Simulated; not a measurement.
# Layer-resolved density of states of 1T-ZnCl₂ under W₂CO₂ MXene

The density of states of 1T-ZnCl₂ under W₂CO₂ MXene, projected onto the atoms of each layer (PBE-D3(BJ), 18 × 18 k-points in the plane). Symbols along the top name the layers, the dashed line is the Fermi level. The brightest or darkest 1 % of values share one colour.

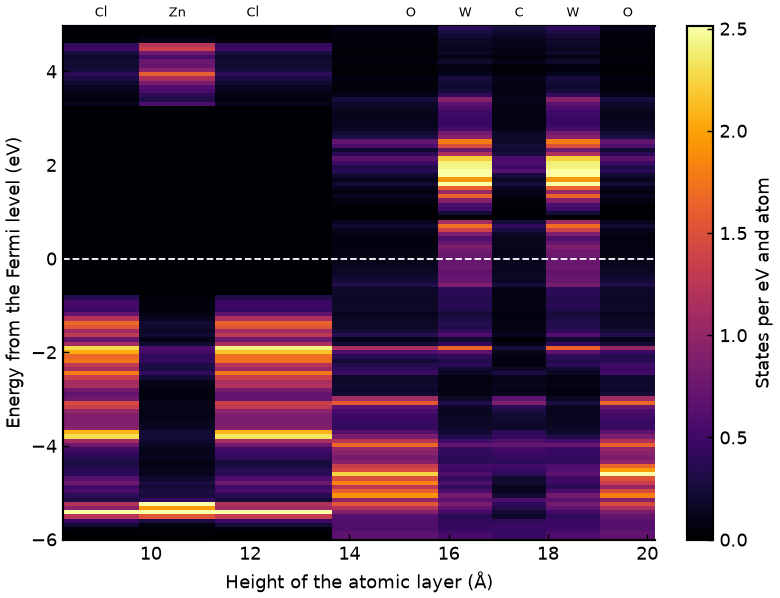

Within 1 eV of the Fermi level the W layers at 16.3 and 18.5 Å have the most states, 0.72 per eV and atom, and the Zn layer at 10.5 Å the fewest, 0.01. Spin–orbit coupling is left out. Both sheets share one cell in the plane, so at least one of them is strained.

Unless a measurement is named, the values are calculated.

Measured cost: 40 s on 4 threads of Arm Neoverse V1, shared host (SCF, bands and DOS, PBE-D3(BJ), ZnW2CCl2O2, 8 atoms, k-mesh 18×18×1, cutoff 420 eV).
